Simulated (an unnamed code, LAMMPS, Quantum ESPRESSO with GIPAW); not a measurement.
# P6Ca3O18: predicting 31P, 17O and 43Ca parameters site by site

The model is a phosphate glass of 27 atoms, P6Ca3O18, relaxed by DFT.

```xyz
27
Lattice="7.1196 0.3143 -0.1047 0.3143 7.0216 0.2213 -0.1047 0.2213 7.2916" Properties=species:S:1:pos:R:3 pbc="T T T"
P     4.2165    3.2173    4.5591
P     4.6969    6.4036    1.0478
P     7.1164    2.9006    4.7835
P     0.3409    2.4271    0.6690
P     5.0075    6.0868    4.0078
P     0.7699    5.4240    4.3763
Ca    2.1820    1.0405    2.7883
Ca    3.9212    3.1294    0.7893
Ca    1.1502    5.7251    0.5948
O     0.3185    3.8929    4.0485
O     3.4679    3.0352    3.2704
O     0.8319    0.9900    0.7811
O     6.4551    6.4573    4.5129
O     4.0589    7.1623    4.3410
O     3.6427    2.8038    5.8612
O     1.3639    5.9452    3.0978
O     3.5644    5.4611    0.6384
O     1.4997    5.4942    5.6624
O     5.9731    6.3203    0.2649
O     1.4875    3.3780    1.0342
O     4.6768    4.7534    4.7799
O     6.1385    3.0481    1.2013
O     5.1536    5.6760    2.5225
O     7.0473    3.3460    6.2565
O     0.9151    1.4810    4.5676
O     5.6608    2.5078    4.3310
O     3.8681    0.7683    1.2099
```

Atoms are numbered through the whole cell, in this order.

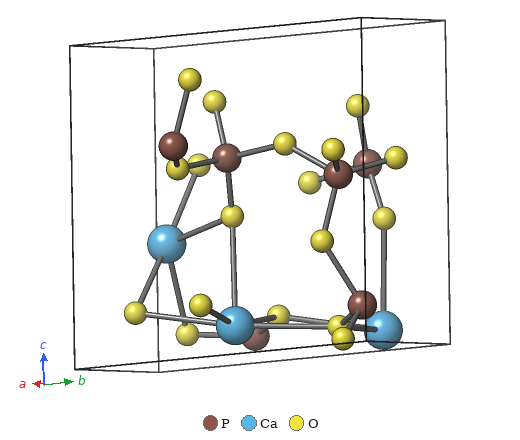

The relaxed model (phosphorus brown, calcium blue, oxygen yellow).

```
atom      surroundings    further  mean bond (Å)  bridge angle (°)
  P1                Q2   next 2 P          1.557               137
  P2                Q1   next 1 P          1.566               134
  P3                Q3   next 3 P          1.543               139
  P4                Q1   next 1 P          1.557               147
  P5                Q3   next 3 P          1.543               136
  P6                Q2   next 2 P          1.559               134
 Ca7             Ca[6]          -          2.340                 -
 Ca8             Ca[6]          -          2.382                 -
 Ca9             Ca[6]          -          2.387                 -
 O10    bridging P-O-P          -          1.608               136
 O11  non-bridging P-O  near 2 Ca          1.501                 -
 O12  non-bridging P-O  near 2 Ca          1.523                 -
 O13    bridging P-O-P          -          1.600               131
 O14  non-bridging P-O  near 1 Ca          1.472                 -
 O15  non-bridging P-O  near 1 Ca          1.482                 -
 O16  non-bridging P-O  near 2 Ca          1.503                 -
 O17  non-bridging P-O  near 2 Ca          1.529                 -
 O18  non-bridging P-O  near 1 Ca          1.480                 -
 O19  non-bridging P-O  near 1 Ca          1.500                 -
 O20  non-bridging P-O  near 2 Ca          1.534                 -
 O21    bridging P-O-P          -          1.597               143
 O22  non-bridging P-O  near 1 Ca          1.499                 -
 O23    bridging P-O-P          -          1.627               134
 O24    bridging P-O-P          -          1.607               147
 O25  non-bridging P-O  near 1 Ca          1.472                 -
 O26    bridging P-O-P          -          1.600               132
 O27  non-bridging P-O  near 2 Ca          1.528                 -
```

Estimate the calculated NMR parameters of the sites listed (PBEsol; shieldings by GIPAW, field gradients by a separate PAW run).

σ_iso holds no macroscopic shape term. C_Q is for 17O and 43Ca.

```
atom  σ_iso (ppm)  span (ppm)  C_Q (MHz)   η_Q
  P1        312.8       305.0          -     -
  P2        289.5       216.8          -     -
  P3        330.4       195.3          -     -
  P4        293.0       203.1          -     -
  P5        324.4       203.1          -     -
  P6        309.5       299.7          -     -
 Ca7         1060          79      -3.42  0.48
 Ca8         1097          37       2.05  0.83
 Ca9         1112          54       2.66  0.35
 O10        124.8        96.9      -8.73  0.26
 O11        136.8        83.1      -5.62  0.17
 O12        106.2       108.3      -5.53  0.52
 O13        122.8        94.9      -8.41  0.43
 O14        129.4        82.7      -4.94  0.16
 O15        122.4       115.0      -5.27  0.09
 O16        130.0        92.5      -5.63  0.16
 O17        102.1        81.7      -5.42  0.19
 O18        124.9       103.3      -5.15  0.09
 O19        126.2       135.4      -5.49  0.16
 O20        108.8        77.0      -5.11  0.30
 O21        129.2       104.5      -8.89  0.22
 O22        109.7       138.8      -5.27  0.16
 O23        110.3        94.0      -7.89  0.38
 O24        131.6       108.9      -8.80  0.24
 O25        131.0        93.5      -4.92  0.19
 O26        123.2        97.8      -8.48  0.40
 O27        110.3       105.7      -5.84  0.24
```

The mean 31P shift (read from the shieldings) falls with the number of bridging anions, by 16 to 20 ppm per bridge from Q1 to Q3, the order on which Qn assignments rest, though with so few atoms angles weigh in as well. Non-bridging oxygens have smaller couplings than bridging ones (mean P_Q 5.4 against 8.7 MHz), as their bonds to the modifiers are more ionic. A cell this small, quenched at 20 K/ps, samples local units but gives no reliable shares of them. Strain and the lack of motion tend to raise the couplings of tetrahedral and modifier sites above measured ones. In tests on four oxide crystals this set-up gave field gradients 4 to 9 % above those of a second PAW code at oxygen, and 6 % below at Al in corundum. Semilocal functionals place the empty d states of Ca too low, which deshields neighbouring O and F too much. The k mesh (2×2×2, shifted) is coarse and was not converged for this cell.

Measured cost of this study's runs, whether or not they are used above (PBEsol, CaP2O6, 27 atoms, k-mesh 2×2×2), on shared hosts:

| program | run | cutoff | hardware | wall time |
| --- | --- | --- | --- | --- |
| unnamed code | SCF and fields at the nuclei | 420 eV | 4 threads of Arm Neoverse V1 | 11 s |

Each time is that of one step. Some steps read the files of earlier runs, which need not all be listed here.

[Logs are printed without paths, hosts, clocks, repeated set-up lines and the standing remarks that a program may print on its own settings, such as how far it seeks lower states.]

[Hosts, paths, dates, database ids (printed as entryN), source tags and the programs' standing remarks are cut or masked in the printed files.]

[Where a shifted k mesh is named, it is that of the shielding runs; field gradients and relaxations by the unnamed code can have run on the unshifted mesh.]

[This study's Quantum ESPRESSO runs used a patched development version (8.0dev).]
